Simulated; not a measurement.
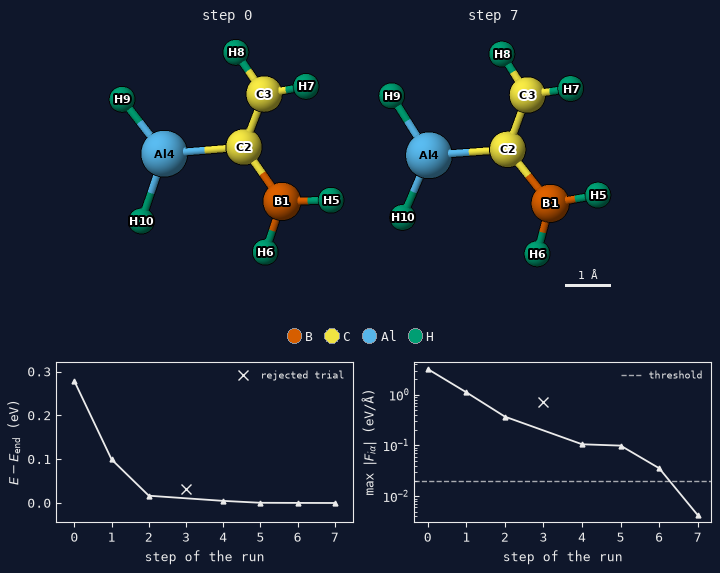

First and last geometry of a relaxation of C₂H₆AlB, with the history of the run. The picture is a ball-and-stick view, seen at a tilt.

The run prepares the start of a later molecular dynamics calculation, from a guessed geometry.

The calculation used an electronic-structure code, RHF/def2-SVP. Settings: no spin polarisation; force threshold 0.02 eV/Å; at most 40 steps.

Question: Did the run converge, and what did it change?

Answer: It converged. The energy falls by 0.278 eV in 6 accepted moves (7 points after the start). The largest force component goes from 3.2 to 0.0042 eV/Å. The line search rejected the trial step at point 3 of the run, counted from 0. H6 moves most after the best rigid fit: 0.15 Å. Largest moves by element: H 0.15 Å, C 0.08 Å, B 0.07 Å, Al 0.05 Å. Near-neighbour distances that change, for instance: C3–H8 1.148 → 1.088 Å, B1–C2 1.506 → 1.564 Å, Al4–H10 1.638 → 1.581 Å, C2–Al4 2.012 → 1.961 Å. Among the angles between lasting bonds that change: C2–Al4–H9 122.9° → 118.3°, C2–Al4–H10 117.1° → 121.6°, C2–C3–H8 118.9° → 123.3°.

Limits of the set-up: Hartree-Fock leaves out electron correlation.

Run time: the run behind this (10 atoms in its input) needed 13 s on one thread of Arm Neoverse V1, with a peak memory of 0.15 GiB. Launch command: `dft run input.yaml --threads 1 --pin off --max-ram 2048MiB --backend cpu --events-out ev --progress --plain --runs-dir out`. The host was shared, and the program was a development build.
